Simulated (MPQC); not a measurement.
# C2HK (SMILES C#[C][K]): PW91/MIDI (Huzinaga)

What is the vertical electron affinity of C2HK at PW91/MIDI (Huzinaga)? 

The results are computed with MPQC 2.3.1.

8 further runs of the same task are left out: 4 that didn't finish, 4 set aside as unsound or not needed.

**1. The system as given**

C2HK: 4 atoms, total charge 0, spin state singlet. SMILES: `C#[C][K]`. The shape comes from GFN2-xTB, which is rough for such elements, and wasn't checked as a minimum.

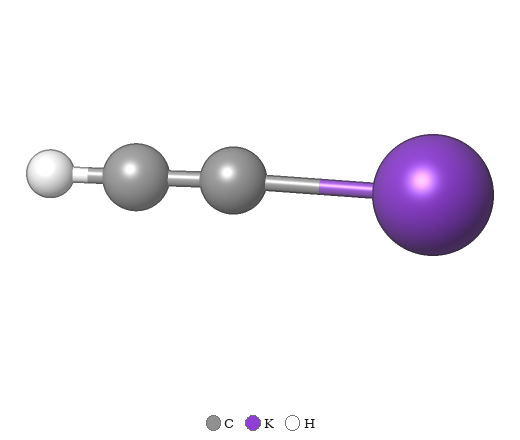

The structure, seen from a chosen angle (carbon grey, potassium purple, hydrogen white).

**2. The energy at PW91/MIDI (Huzinaga)**

File input.in:

```
% emacs should use -*- KeyVal -*- mode
molecule<Molecule>: (
    symmetry = c1
    unit = angstrom
    { atoms geometry } = {
        C  [ -0.769310       0.497410      -0.270100 ]
        C  [ 0.218230      -0.114020       0.052100 ]
        K  [ 2.183540      -1.427560       0.775290 ]
        H  [ -1.632460       1.044170      -0.557300 ]
    }
)
basis<GaussianBasisSet>: (
    name = "MIDI (Huzinaga)"
    molecule = $:molecule
)
mpqc: (
    checkpoint = no
    savestate = no
    restart = no
    do_energy = yes
    do_gradient = no
    optimize = no
    mole<CLKS>: (
        molecule = $:molecule
        basis = $:basis
        total_charge = 0
        memory = 1000000000
        print_evals = yes
        maxiter = 80
        functional<StdDenFunctional>: ( name = "PW91" )
        guess_wavefunction<CLHF>: (
            molecule = $:molecule
            total_charge = 0
            memory = 1000000000
            value_accuracy = 1e-3
            basis<GaussianBasisSet>: (
                name = "MINI (Huzinaga)"
                molecule = $:molecule
            )
        )
    )
)
```

The run is started by

```bash
$ mpqc -o input.out input.in
```

The log of the run:

```text
MPQC: Massively Parallel Quantum Chemistry
                                   Version 2.3.1

  Using IntegralV3 by default for molecular integrals evaluation

      CLSCF::init: total charge = 0

      docc = [ 16 ]
      nbasis = 21

  CLSCF::init: total charge = 0

  docc = [ 16 ]
  nbasis = 31

  Molecular formula C2HK

  MPQC options:
    matrixkit     = <ReplSCMatrixKit>
    restart       = no
    checkpoint    = no
    savestate     = no
    do_energy     = yes
    do_gradient   = no
    optimize      = no
    write_pdb     = no
    print_mole    = yes
    print_timings = yes

  SCF::compute: energy accuracy = 1.0000000e-06

  nuclear repulsion energy =   63.1308338723

  integral intermediate storage = 90734 bytes
  integral cache = 999901330 bytes
  Projecting guess wavefunction into the present basis set

      SCF::compute: energy accuracy = 1.0000000e-03

      nuclear repulsion energy =   63.1308338723

      integral intermediate storage = 90563 bytes
      integral cache = 999905741 bytes
      Starting from core Hamiltonian guess

      Using symmetric orthogonalization.
      n(basis):            21
      Maximum orthogonalization residual = 2.1716
      Minimum orthogonalization residual = 0.100464
      Beginning iterations.  Basis is MINI (Huzinaga).
      iter     1 energy = -671.8691737970 delta = 5.20716e-01
      iter     2 energy = -672.0092002673 delta = 8.71038e-02
      iter     3 energy = -672.0614562619 delta = 4.38767e-02
      iter     4 energy = -672.0684777892 delta = 1.27405e-02
      iter     5 energy = -672.0686697991 delta = 3.14036e-03

      HOMO is    16   A =  -0.307400
      LUMO is    17   A =   0.035240

      total scf energy = -672.0686697991

      Projecting the guess density.

        The number of electrons in the guess density = 32
        Using symmetric orthogonalization.
        n(basis):            31
        Maximum orthogonalization residual = 3.76709
        Minimum orthogonalization residual = 0.00566493
        The number of electrons in the projected density = 32

  Beginning iterations.  Basis is MIDI (Huzinaga).
  WARNING: BeckeIntegrationWeight usually uses the atomic maximum
           probability radius, however this is not available for
           one of the atoms in your system. The Bragg radius will
           be used instead.
  Integrated electron density error = 0.002966536227
  iter     1 energy = -673.2367140727 delta = 3.41620e-01
  Integrated electron density error = -0.005219702006
  iter     2 energy = -673.3655592724 delta = 4.03082e-02
  Integrated electron density error = -0.005622224320
  iter     3 energy = -673.3295551439 delta = 2.30896e-02
  Integrated electron density error = -0.004609800358
  iter     4 energy = -673.3605586467 delta = 2.12642e-02
  Integrated electron density error = -0.005078454203
  iter     5 energy = -673.3807795946 delta = 9.79766e-03
  Integrated electron density error = 0.000045191016
  iter     6 energy = -673.3839788841 delta = 3.44280e-03
  Integrated electron density error = 0.000051361474
  iter     7 energy = -673.3839893939 delta = 3.50684e-04
  Integrated electron density error = 0.000020997745
  iter     8 energy = -673.3844032180 delta = 1.02625e-04
  Integrated electron density error = 0.000021051643
  iter     9 energy = -673.3844032894 delta = 1.40070e-05
  Integrated electron density error = 0.000020739941
  iter    10 energy = -673.3844019305 delta = 9.27775e-05
  Integrated electron density error = 0.000021133184
  iter    11 energy = -673.3844034574 delta = 8.67606e-05
  Integrated electron density error = 0.000021149513
  iter    12 energy = -673.3844036985 delta = 4.78066e-05
  Integrated electron density error = 0.000021315607
  iter    13 energy = -673.3844038086 delta = 4.10876e-05
  Integrated electron density error = 0.000021303246
  iter    14 energy = -673.3844038083 delta = 3.49675e-06

  A
        1 -127.91484    2.00000
        2  -12.81759    2.00000
        3  -10.19283    2.00000
        4  -10.19215    2.00000
        5  -10.19215    2.00000
        6   -9.71445    2.00000
        7   -9.70822    2.00000
        8   -1.28063    2.00000
        9   -0.68577    2.00000
       10   -0.68577    2.00000
       11   -0.67830    2.00000
       12   -0.55701    2.00000
       13   -0.38152    2.00000
       14   -0.15651    2.00000
       15   -0.13746    2.00000
       16   -0.13742    2.00000
       17   -0.05158    0.00000
       18    0.04532    0.00000
       19    0.13497    0.00000
       20    0.13499    0.00000
       21    0.16945    0.00000
       22    0.41271    0.00000
       23    0.55727    0.00000
       24    0.77512    0.00000
       25    0.82802    0.00000
       26    0.82809    0.00000
       27    0.91491    0.00000
       28    0.92129    0.00000
       29    0.92182    0.00000
       30    1.24889    0.00000
       31    1.35304    0.00000

  HOMO is    16   A =  -0.137423
  LUMO is    17   A =  -0.051575

  total scf energy = -673.3844038083
Value of the MolecularEnergy: -673.3844038083

  Closed Shell Kohn-Sham (CLKS) Parameters:
    Function Parameters:
      value_accuracy    = 7.207043e-07 (1.000000e-06) (computed)
      gradient_accuracy = 0.000000e+00 (1.000000e-06)
      hessian_accuracy  = 0.000000e+00 (1.000000e-04)

    Molecule:
      Molecular formula: C2HK
      molecule<Molecule>: (
        symmetry = c1
        unit = "angstrom"
        {  n atoms                        geometry                     }={
           1     C [   -0.7693100000     0.4974100000    -0.2701000000]
           2     C [    0.2182300000    -0.1140200000     0.0521000000]
           3     K [    2.1835400000    -1.4275600000     0.7752900000]
           4     H [   -1.6324600000     1.0441700000    -0.5573000000]
        }
      )
      Atomic Masses:
         12.00000   12.00000   38.96371    1.00783

    Electronic basis:
      GaussianBasisSet:
        nbasis = 31
        nshell = 19
        nprim  = 39
        name = "MIDI (Huzinaga)"
    SCF Parameters:
      maxiter = 80
      density_reset_frequency = 10
      level_shift = 0.000000

    CLSCF Parameters:
      charge = 0
      ndocc = 16
      docc = [ 16 ]

    Functional:
      Standard Density Functional: PW91
      Sum of Functionals:
        +0.0000000000000000 Hartree-Fock Exchange
        +1.0000000000000000
          Object of type PW91XFunctional
        +1.0000000000000000
          Object of type PW91CFunctional
    Integrator:
      RadialAngularIntegrator:
        Pruned fine grid employed
                            CPU  Wall
mpqc:                      7.61 10.55
  calc:                    7.58 10.52
    vector:                7.58 10.52
      density:             0.00  0.00
      evals:               0.09  0.11
      extrap:              0.01  0.01
      fock:                7.07  9.52
        accum:             0.00  0.00
        init pmax:         0.00  0.00
        integrate:         6.33  8.22
        local data:        0.00  0.00
        setup:             0.00  0.00
        sum:               0.00  0.00
        symm:              0.00  0.00
      vector:              0.08  0.12
        density:           0.00  0.00
        evals:             0.00  0.00
        extrap:            0.00  0.02
        fock:              0.07  0.09
          accum:           0.00  0.00
          ao_gmat:         0.07  0.09
          init pmax:       0.00  0.00
          local data:      0.00  0.00
          setup:           0.00  0.00
          sum:             0.00  0.00
          symm:            0.00  0.00
  input:                   0.02  0.03
```

Run time: 11 s. Hardware: 1 thread of Intel Xeon at 2.50GHz (Skylake/Cascade Lake), shared host.

**3. The doublet anion**

File mol.in:

```
% emacs should use -*- KeyVal -*- mode
molecule<Molecule>: (
    symmetry = c1
    unit = angstrom
    { atoms geometry } = {
        C  [ -0.769310 0.497410 -0.270100 ]
        C  [ 0.218230 -0.114020 0.052100 ]
        K  [ 2.183540 -1.427560 0.775290 ]
        H  [ -1.632460 1.044170 -0.557300 ]
    }
)
basis<GaussianBasisSet>: (
    name = "MIDI (Huzinaga)"
    molecule = $:molecule
)
mpqc: (
    checkpoint = no
    savestate = no
    restart = no
    do_energy = yes
    do_gradient = no
    optimize = no
    mole<UKS>: (
        molecule = $:molecule
        basis = $:basis
        total_charge = -1
        multiplicity = 2
        memory = 1000000000
        print_evals = yes
        maxiter = 80
        functional<StdDenFunctional>: ( name = "PW91" )
        guess_wavefunction<UHF>: (
            molecule = $:molecule
            total_charge = -1
            multiplicity = 2
            memory = 1000000000
            value_accuracy = 1e-3
            basis<GaussianBasisSet>: (
                name = "MINI (Huzinaga)"
                molecule = $:molecule
            )
        )
    )
)
```

The run is started by

```bash
$ mpqc mol.in > mol.out
```

The log of the run:

```text
MPQC: Massively Parallel Quantum Chemistry
[...]
      USCF::init: total charge = -1
[...]
      iter     1 energy = -671.5216125387 delta = 5.33220e-01
[...]
  WARNING: BeckeIntegrationWeight usually uses the atomic maximum
           probability radius, however this is not available for
[...]
  Integrated electron density error = 0.003630390896
  iter     1 energy = -673.0079249211 delta = 3.43406e-01
[...]
  Integrated electron density error = 0.000040405835
  iter    36 energy = -673.3824452222 delta = 2.42452e-06
  Integrated electron density error = 0.000040405307
  iter    37 energy = -673.3824452224 delta = 1.84686e-06
  Integrated electron density error = 0.000040405459
  iter    38 energy = -673.3824452227 delta = 1.45543e-06
  Integrated electron density error = 0.000040405555
  iter    39 energy = -673.3824452231 delta = 1.09307e-06
[...]
  <S^2>      = 0.750472
  total scf energy = -673.3824452231
Value of the MolecularEnergy: -673.3824452231
[...]
        symmetry = c1
[...]
        nbasis = 31
[...]
      nalpha = 17
      nbeta = 16
[...]
```

Run time: 40 s. Hardware: 1 thread of Intel Xeon at 2.50GHz (Skylake/Cascade Lake), shared host.

**4. Results**

At PW91/MIDI (Huzinaga):

| quantity | value |
| --- | --- |
| singlet C2HK: total energy | -673.38440 Eh |
| singlet C2HK: HOMO energy | -3.74 eV |
| singlet C2HK: LUMO energy | -1.40 eV |
| singlet C2HK: HOMO–LUMO gap | 2.34 eV |
| doublet anion: total energy | -673.38245 Eh |
| doublet anion: ⟨S²⟩ | 0.750 |
| vertical electron affinity (to the doublet anion) | -0.053 eV |

**Reading.** The anion lies 0.05 eV (1.2 kcal/mol) above the neutral: the electron isn't bound at this level, and such a value depends on the basis. Without diffuse functions anions come out too high.
